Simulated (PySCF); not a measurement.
(HMg-mu-Me)2 (C2H8Mg2).

Method: ωB97X/def2-SVPD; geometry: GFN2-xTB; program: PySCF. No frequency check shows the geometry to be a minimum. GFN2-xTB bond lengths at metals and heavier atoms can be off by up to 0.1 Å and shapes distorted, which carries into these values.

Input script:

```python
import numpy as np
from pyscf import gto, scf, dft, lo
from pyscf.data.elements import chemcore

def solve(mol, dm0=None, hcore=None):
    mf = (dft.UKS if mol.spin else dft.RKS)(mol, xc='wb97x')
    mf.grids.level = 3
    mf = mf.density_fit(auxbasis='def2-universal-jkfit')
    mf.conv_tol, mf.max_cycle = 1e-8, 80
    if hcore is not None:
        mf.get_hcore = lambda *args: hcore
    mf.kernel(dm0)
    if not mf.converged:
        mf = mf.newton().run(mf.mo_coeff, mf.mo_occ, max_cycle=30)
    assert mf.converged, 'SCF not converged'
    return mf

mol = gto.M(atom='''
Mg    -0.86507     1.08473    -0.22701
H     -1.16621     2.46992    -1.07783
C      1.67075     0.80325     0.39018
Mg     0.86507    -1.08473    -0.22701
H      1.16621    -2.46992    -1.07783
C     -1.67075    -0.80325     0.39018
H      1.71324     1.46565    -0.49037
H      2.68810     0.81044     0.80101
H      1.05712     1.32352     1.15019
H     -1.71324    -1.46565    -0.49037
H     -2.68810    -0.81044     0.80101
H     -1.05712    -1.32352     1.15019
''', basis='def2-svpd', charge=0, spin=0, verbose=4)
mf = solve(mol)
occ_all = mf.mo_coeff[:, mf.mo_occ > 0]
occ = occ_all[:, chemcore(mol):]
loc = lo.ibo.ibo(mol, occ, iaos=lo.iao.iao(mol, occ_all))
fock, s = mf.get_fock(), mf.get_ovlp()
ortho = lo.orth_ao(mol, 'meta_lowdin')
ortho = lo.vec_lowdin(lo.iao.iao(mol, occ_all), s)
labels = lo.iao.reference_mol(mol).ao_labels(fmt=None)
vir = lo.vvo.livvo(mol, occ_all, mf.mo_coeff[:, mf.mo_occ == 0])
both = np.hstack([loc, vir])
p = (ortho.T @ s @ both) ** 2
pop = np.array([p[[l[0] == a for l in labels]].sum(0) for a in range(mol.natm)])
spd = np.array([[p[[l[0] == a and l[2][-1] == k for l in labels]].sum(0) for k in 'spd'] for a in range(mol.natm)])
eps = np.einsum('pi,pq,qi->i', both, fock, both)
for i in np.argsort(eps):
    top = np.argsort(-pop[:, i])[:3]
    print('%3d %s %9.4f Eh ' % (i + 1, 'occ' if i < loc.shape[1] else 'vir', eps[i]), '  '.join('%s%d %.3f' % (mol.atom_symbol(a), a + 1, pop[a, i]) for a in top))
np.savez('result.npz', c=both, nocc=loc.shape[1], pop=pop, spd=spd, eps=eps, e=mf.e_tot)
```

Run with:

```sh
OMP_NUM_THREADS=1 python input.py
```

The run took 24 s on 1 thread of Arm Neoverse V1, with other jobs on the host, peak memory 0.6 GiB.

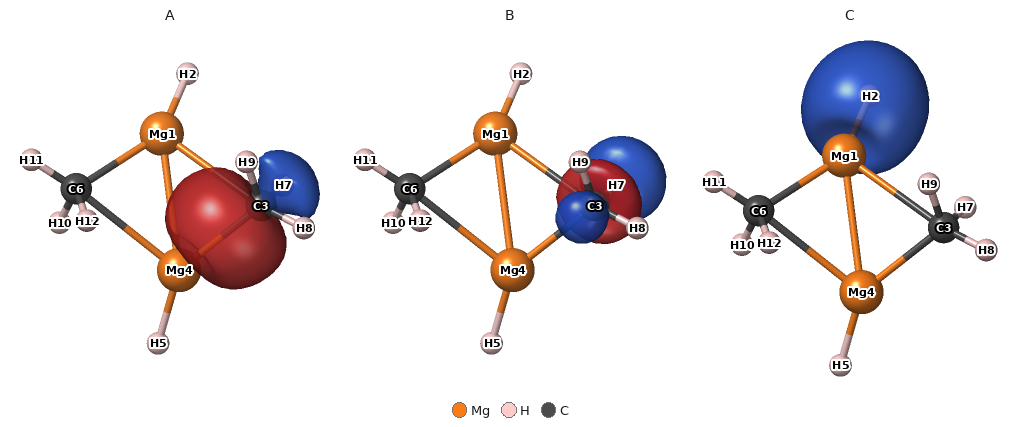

Intrinsic bond orbitals (IBO), occupied and valence-virtual; each surface holds about 80 % of the orbital's density. Energies are diagonal elements of the Fock matrix.

> Name the orbitals, with their atomic make-up and energies.

By panel:
- A: pair mostly on C3, shared in part with Mg4 (C3 87 %, Mg4 11 %; −11.6 eV)
- B: σ* orbital H7–C3 (H7 56 %, C3 44 %; 11.8 eV)
- C: σ bond H2–Mg1 (H2 78 %, Mg1 22 %; −10.7 eV)
